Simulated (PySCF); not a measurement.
# One shape, several levels: CH4N2S (thiourea)

Wanted: a comparison of 6 runs (HF/3-21G, B3LYP/6-31G*, B2PLYP/def2-SVPD, wB97M-V/def2-SVPD, wB97X/def2-SVPD, SCS-MP2/def2-SVPD) of CH4N2S (thiourea). 

Program for the calculation: PySCF 2.14.0.

3 further runs of the same task are left out: 3 set aside as unsound or not needed.

### 1 The system as given

The species is CH4N2S (8 atoms), meant as a singlet with charge 0. As SMILES, `NC(N)=S`. Geometry: relaxed at PBE0-D4/def2-TZVP. This is one conformer, not always the lowest.

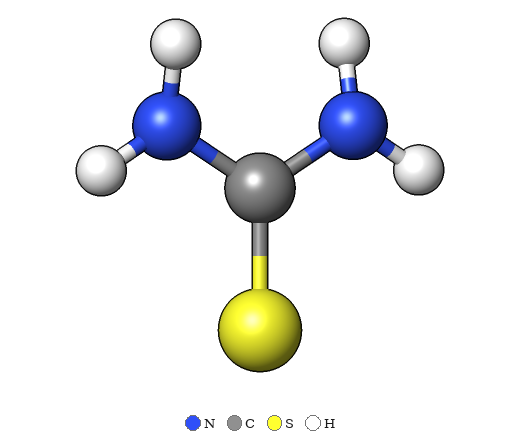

The structure, seen from a chosen angle (nitrogen blue, carbon grey, sulfur yellow, hydrogen white).

### 2 The energy at HF/3-21G (run 1)

run.py

```python
from pyscf import gto, scf

mol = gto.M(
    atom='''
N      0.139170     1.124690    -0.314810
C     -0.211140    -0.183550    -0.349750
N      0.125480    -0.894630     0.753200
S     -0.991870    -0.862260    -1.643000
H     -0.222080     1.691000    -1.061710
H      0.309600     1.581210     0.566090
H     -0.004930    -1.888350     0.685650
H      0.855790    -0.568120     1.364330
''',
    spin=0,
    basis='3-21g',
    max_memory=1860,
    verbose=3,
)

calc0 = scf.RHF(mol)
calc0.conv_tol = 1e-10
calc0.kernel()
if not calc0.converged:
    calc0 = calc0.newton().run(calc0.mo_coeff, calc0.mo_occ)

e_final = calc0.e_tot
print('E = %.10f Eh' % e_final)
```

Run with:

```
$ OMP_NUM_THREADS=1 python run.py
```

The log of the run:

```text
converged SCF energy = -543.846511248694
E = -543.8465112487 Eh
```

Run time: 0.72 s. Hardware: 1 thread of Arm Neoverse V1, shared host; peak memory 0.1 GiB.

### 3 The energy at B3LYP/6-31G(d) (spherical functions) (run 2)

start.xyz

```xyz
8
CH4N2S
N      0.139170     1.124690    -0.314810
C     -0.211140    -0.183550    -0.349750
N      0.125480    -0.894630     0.753200
S     -0.991870    -0.862260    -1.643000
H     -0.222080     1.691000    -1.061710
H      0.309600     1.581210     0.566090
H     -0.004930    -1.888350     0.685650
H      0.855790    -0.568120     1.364330
```

run.py

```python
from pyscf import gto, dft

mol = gto.M(
    atom='start.xyz',
    max_memory=1860,
    basis='6-31g*',
    verbose=3,
)

mf = dft.RKS(mol)
mf.xc = 'b3lyp'
mf.conv_tol = 1e-10
mf.grids.level = 5
mf.kernel()
if not mf.converged:
    mf = mf.newton().run(mf.mo_coeff, mf.mo_occ)

etot = mf.e_tot
print('E(%s) = %.9f' % ('B3LYP', etot))
```

Run with:

```
$ OMP_NUM_THREADS=1 python run.py
```

The log of the run:

```text
converged SCF energy = -548.209097674874
E(B3LYP) = -548.209097675
```

Wall time 14 s (1 thread of Arm Neoverse V1, shared host); peak memory 0.35 GiB.

Runs 3 to 5 aren't shown in full; the table further down has their settings and results.

### 4 A single-point energy at SCS-MP2/def2-SVPD (run 6)

input.py

```python
from pyscf import gto, mp

mol = gto.M(
    atom='''
N        0.139170       1.124690      -0.314810
C       -0.211140      -0.183550      -0.349750
N        0.125480      -0.894630       0.753200
S       -0.991870      -0.862260      -1.643000
H       -0.222080       1.691000      -1.061710
H        0.309600       1.581210       0.566090
H       -0.004930      -1.888350       0.685650
H        0.855790      -0.568120       1.364330
''',
    basis='def2-svpd',
    max_memory=1860,
    verbose=3,
    charge=0,
)

calc0 = mol.RHF()
calc0.conv_tol = 1e-10
calc0.kernel()
if not calc0.converged:
    calc0 = calc0.newton().run(calc0.mo_coeff, calc0.mo_occ)

pt = mp.MP2(calc0, frozen=8).run()
energy = calc0.e_tot + 1.2 * pt.e_corr_os + pt.e_corr_ss / 3
print('E = %.10f Eh' % energy)
```

Run with:

```
$ OMP_NUM_THREADS=1 python input.py
```

The log of the run:

```text
converged SCF energy = -546.421751249258
E(RMP2) = -547.049983633293  E_corr = -0.628232384034893
E(SCS-RMP2) = -547.033066000146  E_corr = -0.611314750887801
E = -547.0330660001 Eh
```

Run time: 4.5 s. Hardware: 1 thread of Arm Neoverse V1, shared host; peak memory 0.38 GiB.

### 5 The series

| run | level | integration grid | frozen core orbitals | energy (Eh) | dipole moment (D) of the reference | HOMO energy (eV) | LUMO energy (eV) | wall time |
| --- | --- | --- | --- | --- | --- | --- | --- | --- |
| 1 | HF/3-21G | – | – | -543.846511 | 5.81 | -8.65 | 4.27 | 0.72 s |
| 2 | B3LYP/6-31G* (spherical functions) | 5 | – | -548.209098 | 5.26 | -5.54 | 0.04 | 14 s |
| 3 | B2PLYP/def2-SVPD | 5 | 8 | -547.725474 | 5.20 | -7.11 | 0.90 | 29 s |
| 4 | wB97M-V/def2-SVPD | 5 | – | -547.932009 | 5.13 | -8.34 | 1.33 | 2.3 min |
| 5 | wB97X/def2-SVPD | 5 | – | -547.969259 | 5.23 | -8.47 | 1.69 | 44 s |
| 6 | SCS-MP2/def2-SVPD | – | 8 | -547.033066 | 5.48 | -8.85 | 2.35 | 4.5 s |

### 6 Results

| quantity | value |
| --- | --- |
| run 6: total energy | -547.03307 Eh |
| run 6: dipole moment (Hartree–Fock density) | 5.48 D |
| run 6: HOMO energy (Hartree–Fock orbitals) | -8.85 eV |
| run 6: LUMO energy (Hartree–Fock orbitals) | 2.35 eV |
| run 6: HOMO–LUMO gap (Hartree–Fock orbitals) | 11.20 eV |
| run 6: correlation energy (8 core orbitals frozen) | -611.3 mEh |

**Reading.** Over runs 1, 2, 3, 4, 5 the dipole moment (its size) runs from 5.13 D (wB97M-V/def2-SVPD) to 5.81 D (HF/3-21G). The two ends differ in method and basis. Over runs 1, 2, 3, 4, 5 the HOMO–LUMO gap runs from 5.58 eV (B3LYP/6-31G*) to 12.92 eV (HF/3-21G). Totals of different functionals can't be ranked against each other. All runs together took 3.8 min, the longest 2.3 min.
